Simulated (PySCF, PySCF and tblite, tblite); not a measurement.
# C3H9N: conformers and averaged spectra

Which conformers does C3H9N (`CCCN`) populate, and what do their averaged NMR parameters look like?

Computed with tblite 0.8.0 (tight binding) and PySCF 2.14.0 (DFT, with response routines of our own); each step states its level. Atoms count from 0 throughout.

## 1. The molecule as given

13 atoms, charge 0, multiplicity 1; geometry from: MMFF94s geometry.

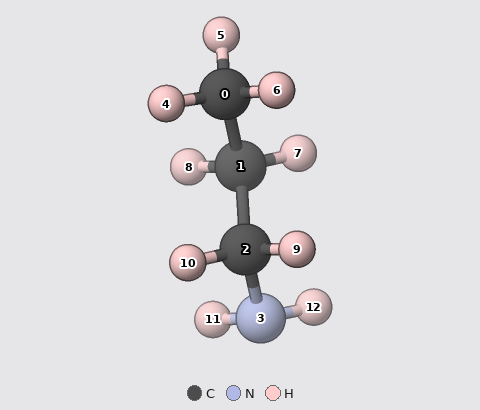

The starting geometry (carbon dark grey, nitrogen light blue, hydrogen pink), atoms numbered.

## 2. GFN2-xTB relaxation, conformer 1

What the job is given:

```
{"job": {"xc": "GFN2-xTB", "basis": "xTB", "kind": "relax"}, "charge": 0, "multiplicity": 1}
C      1.711200    -0.122000    -0.085300
C      0.304400     0.128200     0.465200
C     -0.756200    -0.132600    -0.577000
N     -2.099600     0.113200    -0.045800
H      1.812200    -1.154900    -0.418800
H      2.452800     0.066200     0.682900
H      1.908200     0.549400    -0.932900
H      0.251400     1.161200     0.842500
H      0.156400    -0.537000     1.339600
H     -0.616800     0.527600    -1.438500
H     -0.709300    -1.162800    -0.944500
H     -2.252100    -0.499200     0.773700
H     -2.167100     1.063100     0.321000
```

Run with:

```console
OMP_NUM_THREADS=1 python ens_run.py task.json out
```

The driver reads the study from task.json and runs its stages one after another.

What it wrote:

```text
step      E/eV     max force
  0    -378.71312    1.132
  1    -378.74031    0.299
  2    -378.74542    0.203
  3    -378.74894    0.150
  4    -378.75166    0.111
  5    -378.75325    0.098
  6    -378.75453    0.093
  7    -378.75566    0.090
  8    -378.75658    0.076
  9    -378.75732    0.063
 10    -378.75803    0.088
 11    -378.75876    0.090
 12    -378.75938    0.059
 13    -378.75974    0.044
 14    -378.75993    0.030
 15    -378.75993    0.030
 16    -378.76000    0.028
 17    -378.76019    0.023
 18    -378.76024    0.024
 19    -378.76037    0.020
 20    -378.76044    0.024
 21    -378.76052    0.025
 22    -378.76058    0.026
 23    -378.76066    0.027
 24    -378.76073    0.027
 25    -378.76079    0.023
 26    -378.76083    0.017
 27    -378.76088    0.014
 28    -378.76091    0.014
 29    -378.76093    0.009
 30    -378.76094    0.006
 31    -378.76094    0.005
 32    -378.76095    0.005
 33    -378.76095    0.005
 34    -378.76095    0.004
 35    -378.76096    0.006
 36    -378.76096    0.004
 37    -378.76096    0.004
```

The energy fell by 0.048 eV, and the atoms moved 0.04 Å (root mean square).

**GFN2-xTB relaxation, conformer 2**

What the job is given:

```
{"job": {"xc": "GFN2-xTB", "basis": "xTB", "kind": "relax"}, "charge": 0, "multiplicity": 1}
C     -1.372500     0.451700    -0.170200
C     -0.267500    -0.450300    -0.667300
C      0.837500    -0.701600     0.389800
N      1.562000     0.519800     0.727600
H     -1.021200     1.468100     0.028100
H     -1.832600     0.066800     0.749400
H     -2.168700     0.522300    -0.930000
H      0.183000    -0.027700    -1.565000
H     -0.691800    -1.425500    -0.936100
H      0.388800    -1.130200     1.299000
H      1.537200    -1.434300    -0.007300
H      0.928800     1.185800     1.165400
H      1.912400     0.955400    -0.101200
```

What it wrote:

```text
step      E/eV     max force
  0    -378.70305    0.948
  1    -378.72723    0.269
  2    -378.73067    0.186
  3    -378.73473    0.143
  4    -378.73665    0.108
  5    -378.73789    0.087
  6    -378.73885    0.086
  7    -378.73964    0.068
  8    -378.74018    0.057
  9    -378.74062    0.055
 10    -378.74108    0.066
 11    -378.74159    0.062
 12    -378.74199    0.047
 13    -378.74221    0.033
 14    -378.74221    0.033
 15    -378.74228    0.027
 16    -378.74240    0.022
 17    -378.74243    0.022
 18    -378.74252    0.018
 19    -378.74255    0.014
 20    -378.74258    0.012
 21    -378.74260    0.012
 22    -378.74262    0.012
 23    -378.74264    0.015
 24    -378.74267    0.016
 25    -378.74269    0.012
 26    -378.74271    0.014
 27    -378.74273    0.015
 28    -378.74276    0.015
 29    -378.74278    0.012
 30    -378.74279    0.010
 31    -378.74280    0.009
 32    -378.74281    0.007
 33    -378.74281    0.007
 34    -378.74282    0.007
 35    -378.74283    0.008
 36    -378.74284    0.009
 37    -378.74285    0.010
 38    -378.74286    0.007
 39    -378.74286    0.007
 40    -378.74287    0.009
 41    -378.74289    0.013
 42    -378.74291    0.014
 43    -378.74293    0.010
 44    -378.74294    0.010
 45    -378.74296    0.011
 46    -378.74297    0.012
 47    -378.74298    0.009
 48    -378.74299    0.007
 49    -378.74299    0.007
 50    -378.74300    0.009
 51    -378.74301    0.011
 52    -378.74301    0.008
 53    -378.74302    0.007
 54    -378.74302    0.007
 55    -378.74303    0.007
 56    -378.74303    0.009
 57    -378.74304    0.005
 58    -378.74304    0.005
 59    -378.74305    0.005
 60    -378.74305    0.005
 61    -378.74305    0.004
```

The energy fell by 0.040 eV, and the atoms moved 0.04 Å (root mean square).

GFN2-xTB relaxation, conformer 3:

What the job is given:

```
{"job": {"xc": "GFN2-xTB", "basis": "xTB", "kind": "relax"}, "charge": 0, "multiplicity": 1}
C     -1.728800    -0.228500    -0.138800
C     -0.417600     0.347800    -0.632200
C      0.777600    -0.330000     0.078600
N      2.024600     0.237100    -0.420200
H     -1.861400    -0.072800     0.946200
H     -1.805800    -1.300200    -0.343400
H     -2.570100     0.269400    -0.652800
H     -0.392500     1.428600    -0.430900
H     -0.333400     0.198600    -1.706400
H      0.697700    -0.180300     1.163300
H      0.754300    -1.406500    -0.117800
H      2.055200     1.225500    -0.211100
H      2.795700    -0.188300     0.109700
```

What it wrote:

```text
step      E/eV     max force
  0    -378.66481    0.833
  1    -378.68938    0.258
  2    -378.69440    0.229
  3    -378.69981    0.170
  4    -378.70240    0.132
  5    -378.70492    0.110
  6    -378.70651    0.096
  7    -378.70740    0.064
  8    -378.70777    0.041
  9    -378.70794    0.035
 10    -378.70794    0.035
 11    -378.70801    0.030
 12    -378.70813    0.020
 13    -378.70816    0.020
 14    -378.70825    0.022
 15    -378.70829    0.022
 16    -378.70834    0.020
 17    -378.70840    0.020
 18    -378.70848    0.023
 19    -378.70856    0.023
 20    -378.70861    0.017
 21    -378.70865    0.015
 22    -378.70868    0.015
 23    -378.70872    0.017
 24    -378.70876    0.019
 25    -378.70881    0.017
 26    -378.70885    0.019
 27    -378.70890    0.018
 28    -378.70894    0.015
 29    -378.70897    0.013
 30    -378.70900    0.013
 31    -378.70902    0.015
 32    -378.70904    0.009
 33    -378.70906    0.009
 34    -378.70907    0.009
 35    -378.70909    0.014
 36    -378.70911    0.016
 37    -378.70913    0.012
 38    -378.70915    0.012
 39    -378.70917    0.012
 40    -378.70919    0.014
 41    -378.70922    0.015
 42    -378.70924    0.012
 43    -378.70926    0.010
 44    -378.70928    0.009
 45    -378.70929    0.012
 46    -378.70931    0.012
 47    -378.70933    0.009
 48    -378.70933    0.006
 49    -378.70934    0.005
 50    -378.70934    0.005
 51    -378.70934    0.003
```

Gain 0.045 eV; displacement 0.04 Å root mean square.

## 3. GFN2-xTB relaxation, conformer 4

What the job is given:

```
{"job": {"xc": "GFN2-xTB", "basis": "xTB", "kind": "relax"}, "charge": 0, "multiplicity": 1}
C     -1.509000     0.034900    -0.563300
C     -0.383800    -0.750800     0.053700
C      0.780000     0.120600     0.557800
N      1.418100     0.842100    -0.550000
H     -2.336900    -0.636200    -0.832400
H     -1.198000     0.559200    -1.470300
H     -1.911200     0.781400     0.137100
H     -0.001500    -1.485800    -0.656500
H     -0.768200    -1.326100     0.916000
H      0.396200     0.849700     1.290000
H      1.509600    -0.504000     1.060100
H      1.786300     0.160700    -1.211300
H      2.214000     1.354700    -0.172100
```

What it wrote:

```text
step      E/eV     max force
  0    -378.65592    0.898
  1    -378.67869    0.271
  2    -378.68215    0.231
  3    -378.69076    0.171
  4    -378.69282    0.149
  5    -378.69498    0.100
  6    -378.69616    0.102
  7    -378.69734    0.098
  8    -378.69800    0.059
  9    -378.69851    0.062
 10    -378.69905    0.074
 11    -378.69981    0.087
 12    -378.70073    0.086
 13    -378.70170    0.089
 14    -378.70264    0.092
 15    -378.70354    0.071
 16    -378.70430    0.076
 17    -378.70481    0.056
 18    -378.70509    0.042
 19    -378.70525    0.032
 20    -378.70525    0.032
 21    -378.70532    0.027
 22    -378.70547    0.025
 23    -378.70553    0.026
 24    -378.70566    0.025
 25    -378.70577    0.027
 26    -378.70592    0.030
 27    -378.70608    0.035
 28    -378.70624    0.033
 29    -378.70639    0.038
 30    -378.70654    0.036
 31    -378.70673    0.039
 32    -378.70691    0.037
 33    -378.70704    0.027
 34    -378.70713    0.019
 35    -378.70719    0.020
 36    -378.70725    0.023
 37    -378.70730    0.016
 38    -378.70734    0.018
 39    -378.70737    0.017
 40    -378.70741    0.019
 41    -378.70747    0.024
 42    -378.70752    0.018
 43    -378.70756    0.019
 44    -378.70760    0.017
 45    -378.70765    0.023
 46    -378.70770    0.025
 47    -378.70774    0.017
 48    -378.70777    0.013
 49    -378.70779    0.012
 50    -378.70781    0.010
 51    -378.70782    0.008
 52    -378.70783    0.007
 53    -378.70784    0.008
 54    -378.70785    0.006
 55    -378.70785    0.005
 56    -378.70785    0.004
 57    -378.70786    0.005
 58    -378.70786    0.006
 59    -378.70787    0.007
 60    -378.70788    0.008
 61    -378.70789    0.009
 62    -378.70790    0.008
 63    -378.70791    0.011
 64    -378.70792    0.011
 65    -378.70792    0.008
 66    -378.70793    0.006
 67    -378.70794    0.005
 68    -378.70794    0.005
 69    -378.70794    0.004
```

Gain 0.052 eV; displacement 0.09 Å root mean square.

GFN2-xTB relaxation, conformer 5:

What the job is given:

```
{"job": {"xc": "GFN2-xTB", "basis": "xTB", "kind": "relax"}, "charge": 0, "multiplicity": 1}
C     -1.369100    -0.367000     0.390500
C     -0.594200     0.642900    -0.449300
C      0.934800     0.508900    -0.273600
N      1.432500    -0.746300    -0.799800
H     -2.451600    -0.168500     0.306200
H     -1.115700    -0.292600     1.447900
H     -1.199100    -1.388000     0.054900
H     -0.881300     1.654800    -0.135000
H     -0.859200     0.527000    -1.494600
H      1.405600     1.327800    -0.819400
H      1.199700     0.615500     0.776200
H      1.054100    -1.529100    -0.241200
H      2.439300    -0.784900    -0.657100
```

What it wrote:

```text
step      E/eV     max force
  0    -378.64546    0.780
  1    -378.66671    0.297
  2    -378.67002    0.241
  3    -378.67631    0.168
  4    -378.67890    0.137
  5    -378.68139    0.099
  6    -378.68220    0.065
  7    -378.68279    0.075
  8    -378.68328    0.062
  9    -378.68364    0.050
 10    -378.68385    0.051
 11    -378.68405    0.043
 12    -378.68430    0.044
 13    -378.68456    0.046
 14    -378.68478    0.050
 15    -378.68495    0.048
 16    -378.68511    0.041
 17    -378.68526    0.030
 18    -378.68526    0.030
 19    -378.68532    0.026
 20    -378.68537    0.023
 21    -378.68540    0.020
 22    -378.68546    0.018
 23    -378.68549    0.017
 24    -378.68553    0.016
 25    -378.68557    0.019
 26    -378.68563    0.021
 27    -378.68569    0.021
 28    -378.68576    0.022
 29    -378.68583    0.028
 30    -378.68592    0.030
 31    -378.68601    0.023
 32    -378.68607    0.024
 33    -378.68612    0.024
 34    -378.68617    0.024
 35    -378.68624    0.025
 36    -378.68631    0.025
 37    -378.68638    0.022
 38    -378.68645    0.025
 39    -378.68652    0.026
 40    -378.68658    0.020
 41    -378.68664    0.018
 42    -378.68669    0.018
 43    -378.68676    0.026
 44    -378.68682    0.022
 45    -378.68686    0.015
 46    -378.68688    0.011
 47    -378.68690    0.011
 48    -378.68692    0.014
 49    -378.68694    0.011
 50    -378.68696    0.012
 51    -378.68698    0.014
 52    -378.68701    0.016
 53    -378.68704    0.019
 54    -378.68708    0.014
 55    -378.68710    0.015
 56    -378.68713    0.013
 57    -378.68715    0.016
 58    -378.68719    0.016
 59    -378.68721    0.009
 60    -378.68722    0.007
 61    -378.68722    0.008
 62    -378.68723    0.008
 63    -378.68724    0.010
 64    -378.68726    0.010
 65    -378.68727    0.011
 66    -378.68728    0.011
 67    -378.68729    0.010
 68    -378.68731    0.009
 69    -378.68731    0.006
 70    -378.68732    0.006
 71    -378.68732    0.007
 72    -378.68733    0.005
 73    -378.68733    0.004
```

Relaxing gained 0.042 eV and moved the atoms by 0.08 Å on average (rms).

## 4. Shieldings, conformer 1: PBE0/pcSseg-1 in chloroform

What the job is given:

```
{"job": {"xc": "PBE0", "basis": "pcSseg-1", "solvent": "chloroform", "kind": "nmr", "pop": true}, "charge": 0, "multiplicity": 1}
C      1.724778    -0.122722    -0.091372
C      0.340387     0.127238     0.491609
C     -0.766566    -0.117213    -0.543106
N     -2.117067     0.101231    -0.056397
H      1.812228    -1.151006    -0.435280
H      2.494086     0.056943     0.656230
H      1.905569     0.537029    -0.937173
H      0.274870     1.159232     0.848671
H      0.180164    -0.532180     1.349706
H     -0.616073     0.544955    -1.400578
H     -0.709566    -1.149432    -0.900485
H     -2.307228    -0.510770     0.730931
H     -2.219972     1.057181     0.269516
```

What it wrote:

```text
coarse grid: 9904 points
cycle   1  E = -174.1908358045  dE =  1.787e-01  |g| = 4.018e-01  |ddm| = 2.882e+00
cycle   2  E = -174.1844534066  dE =  6.382e-03  |g| = 4.494e-01  |ddm| = 7.210e-01
cycle   3  E = -174.2316626798  dE = -4.721e-02  |g| = 2.726e-02  |ddm| = 3.659e-01
cycle   4  E = -174.2317625606  dE = -9.988e-05  |g| = 1.413e-02  |ddm| = 2.420e-02
cycle   5  E = -174.2318030573  dE = -4.050e-05  |g| = 3.850e-03  |ddm| = 1.314e-02
cycle   6  E = -174.2318063735  dE = -3.316e-06  |g| = 3.882e-04  |ddm| = 3.172e-03
final grid: 92968 points
cycle   7  E = -174.2534412123  dE = -2.772e-05  |g| = 8.215e-03  |ddm| = 2.168e-02
cycle   8  E = -174.2534368565  dE =  4.356e-06  |g| = 9.343e-03  |ddm| = 1.381e-02
cycle   9  E = -174.2534579245  dE = -2.107e-05  |g| = 2.633e-04  |ddm| = 7.218e-03
cycle  10  E = -174.2534579338  dE = -9.230e-09  |g| = 1.609e-04  |ddm| = 2.708e-04
cycle  11  E = -174.2534579392  dE = -5.457e-09  |g| = 2.493e-05  |ddm| = 1.357e-04
cycle  12  E = -174.2534579394  dE = -1.228e-10  |g| = 7.736e-06  |ddm| = 2.442e-05
converged SCF energy = -174.2534579394

GIAO shielding tensors (ppm)
atom      isotropic    diamagn.    paramagn.     s11        s22        s33       span
  0 C      173.969     247.514     -73.545    165.359    168.299    188.250     22.890
  1 C      151.054     248.935     -97.881    132.380    148.948    171.834     39.454
  2 C      136.140     245.441    -109.301    107.568    137.079    163.772     56.204
  3 N      227.503     316.620     -89.117    199.656    231.818    251.035     51.379
  4 H       30.881      30.184       0.697     26.744     29.018     36.880     10.136
  5 H       30.570      29.094       1.476     26.116     27.919     37.676     11.559
  6 H       30.880      30.182       0.698     26.743     29.021     36.877     10.134
  7 H       30.365      32.286      -1.921     26.615     30.019     34.460      7.845
  8 H       30.365      32.286      -1.920     26.615     30.020     34.460      7.845
  9 H       29.061      30.886      -1.825     23.965     29.988     33.230      9.265
 10 H       29.063      30.887      -1.825     23.968     29.992     33.229      9.261
 11 H       30.935      31.685      -0.750     24.618     28.412     39.774     15.156
 12 H       30.936      31.683      -0.747     24.619     28.416     39.773     15.153
```

Wall time 8 s (1 thread of Arm Neoverse V1, shared host); peak memory 0.56 GiB.

In short: HOMO -6.68 eV, LUMO 1.68 eV; dipole 1.62 D.

## 5. Shieldings, conformer 2: PBE0/pcSseg-1 in chloroform

What the job is given:

```
{"job": {"xc": "PBE0", "basis": "pcSseg-1", "solvent": "chloroform", "kind": "nmr", "pop": false}, "charge": 0, "multiplicity": 1}
C     -1.403863     0.440878    -0.173207
C     -0.280152    -0.459494    -0.674958
C      0.820140    -0.673467     0.377227
N      1.576479     0.508487     0.746393
H     -1.036608     1.442769     0.042588
H     -1.840320     0.031296     0.735696
H     -2.187209     0.526239    -0.922945
H      0.163887    -0.023324    -1.574306
H     -0.691474    -1.433532    -0.946736
H      0.373671    -1.075373     1.291089
H      1.535550    -1.410081    -0.000696
H      0.964141     1.203585     1.159420
H      2.001368     0.922501    -0.077294
```

What it wrote:

```text
coarse grid: 9904 points
cycle   1  E = -174.1904286312  dE =  1.795e-01  |g| = 4.023e-01  |ddm| = 2.877e+00
cycle   2  E = -174.1824176075  dE =  8.011e-03  |g| = 4.576e-01  |ddm| = 7.151e-01
cycle   3  E = -174.2312418870  dE = -4.882e-02  |g| = 3.247e-02  |ddm| = 3.722e-01
cycle   4  E = -174.2314089096  dE = -1.670e-04  |g| = 1.369e-02  |ddm| = 2.942e-02
cycle   5  E = -174.2314453824  dE = -3.647e-05  |g| = 4.718e-03  |ddm| = 1.320e-02
cycle   6  E = -174.2314503545  dE = -4.972e-06  |g| = 3.642e-04  |ddm| = 3.743e-03
final grid: 92968 points
cycle   7  E = -174.2531924623  dE = -2.872e-05  |g| = 7.979e-03  |ddm| = 2.076e-02
cycle   8  E = -174.2531876820  dE =  4.780e-06  |g| = 9.233e-03  |ddm| = 1.357e-02
cycle   9  E = -174.2532083030  dE = -2.062e-05  |g| = 3.067e-04  |ddm| = 7.089e-03
cycle  10  E = -174.2532083171  dE = -1.408e-08  |g| = 1.674e-04  |ddm| = 3.133e-04
cycle  11  E = -174.2532083227  dE = -5.647e-09  |g| = 3.358e-05  |ddm| = 1.366e-04
cycle  12  E = -174.2532083230  dE = -2.317e-10  |g| = 5.802e-06  |ddm| = 2.834e-05
converged SCF energy = -174.2532083230

GIAO shielding tensors (ppm)
atom      isotropic    diamagn.    paramagn.     s11        s22        s33       span
  0 C      175.143     248.393     -73.250    159.004    177.592    188.833     29.829
  1 C      154.908     248.295     -93.387    141.321    152.683    170.721     29.399
  2 C      138.241     244.454    -106.212    117.558    143.692    153.473     35.915
  3 N      237.755     318.251     -80.497    200.703    236.269    276.292     75.589
  4 H       30.394      31.322      -0.928     25.882     29.822     35.477      9.595
  5 H       31.164      30.610       0.554     27.164     28.696     37.631     10.468
  6 H       30.573      29.458       1.115     26.087     27.945     37.687     11.600
  7 H       30.610      31.824      -1.213     26.661     29.216     35.954      9.293
  8 H       30.235      31.203      -0.968     25.559     28.761     36.386     10.827
  9 H       29.305      30.389      -1.084     24.344     28.894     34.678     10.335
 10 H       28.626      29.700      -1.074     22.939     28.524     34.417     11.478
 11 H       30.400      32.803      -2.402     23.401     28.889     38.911     15.509
 12 H       31.606      32.213      -0.607     25.150     28.100     41.567     16.417
```

Run time: 6.6 s. Hardware: 1 thread of Arm Neoverse V1, shared host; peak memory 0.58 GiB.

This run: HOMO -6.72 eV, LUMO 1.59 eV; dipole 1.60 D.

## 6. Shieldings, conformer 3: PBE0/pcSseg-1 in chloroform

What the job is given:

```
{"job": {"xc": "PBE0", "basis": "pcSseg-1", "solvent": "chloroform", "kind": "nmr", "pop": false}, "charge": 0, "multiplicity": 1}
C     -1.745228    -0.233831    -0.148849
C     -0.415916     0.354533    -0.602331
C      0.766461    -0.301522     0.106694
N      2.016638     0.221328    -0.422570
H     -1.881318    -0.092750     0.921602
H     -1.781992    -1.300204    -0.359881
H     -2.571538     0.247452    -0.666205
H     -0.402130     1.428663    -0.401333
H     -0.292331     0.216628    -1.677233
H      0.660422    -0.155852     1.196502
H      0.754203    -1.378140    -0.087548
H      2.080888     1.218559    -0.244191
H      2.807452    -0.224376     0.029539
```

What it wrote:

```text
coarse grid: 9904 points
cycle   1  E = -174.1905861610  dE =  1.837e-01  |g| = 4.039e-01  |ddm| = 2.895e+00
cycle   2  E = -174.1821761099  dE =  8.410e-03  |g| = 4.605e-01  |ddm| = 7.023e-01
cycle   3  E = -174.2316611499  dE = -4.949e-02  |g| = 2.776e-02  |ddm| = 3.660e-01
cycle   4  E = -174.2317629981  dE = -1.018e-04  |g| = 1.501e-02  |ddm| = 2.533e-02
cycle   5  E = -174.2318101011  dE = -4.710e-05  |g| = 3.359e-03  |ddm| = 1.286e-02
cycle   6  E = -174.2318126145  dE = -2.513e-06  |g| = 4.378e-04  |ddm| = 2.730e-03
final grid: 92968 points
cycle   7  E = -174.2526136838  dE = -2.776e-05  |g| = 7.870e-03  |ddm| = 2.032e-02
cycle   8  E = -174.2526093037  dE =  4.380e-06  |g| = 9.024e-03  |ddm| = 1.284e-02
cycle   9  E = -174.2526290550  dE = -1.975e-05  |g| = 2.961e-04  |ddm| = 6.881e-03
cycle  10  E = -174.2526290680  dE = -1.300e-08  |g| = 1.655e-04  |ddm| = 3.135e-04
cycle  11  E = -174.2526290738  dE = -5.780e-09  |g| = 2.312e-05  |ddm| = 1.260e-04
cycle  12  E = -174.2526290739  dE = -1.071e-10  |g| = 8.023e-06  |ddm| = 2.519e-05
converged SCF energy = -174.2526290739

GIAO shielding tensors (ppm)
atom      isotropic    diamagn.    paramagn.     s11        s22        s33       span
  0 C      173.434     246.985     -73.552    163.485    168.300    188.516     25.031
  1 C      156.465     247.358     -90.892    140.984    156.395    172.016     31.032
  2 C      136.304     245.751    -109.447    116.246    131.181    161.486     45.241
  3 N      231.857     314.101     -82.244    189.973    243.769    261.830     71.857
  4 H       30.791      30.159       0.632     26.648     28.927     36.799     10.151
  5 H       30.842      29.842       1.000     26.648     28.913     36.965     10.317
  6 H       30.494      28.665       1.829     26.020     27.841     37.621     11.601
  7 H       30.343      31.657      -1.315     26.055     30.040     34.934      8.879
  8 H       30.168      30.949      -0.782     26.103     29.529     34.872      8.770
  9 H       28.584      31.641      -3.057     23.299     29.214     33.239      9.940
 10 H       29.075      31.094      -2.019     24.716     29.499     33.010      8.294
 11 H       31.221      31.187       0.034     24.361     29.502     39.800     15.438
 12 H       30.618      29.810       0.808     23.104     27.335     41.414     18.311
```

Wall time 6.5 s (1 thread of Arm Neoverse V1, shared host); peak memory 0.58 GiB.

Key values: HOMO -6.71 eV, LUMO 1.72 eV; dipole 1.55 D.

[end of part 1 of 4]
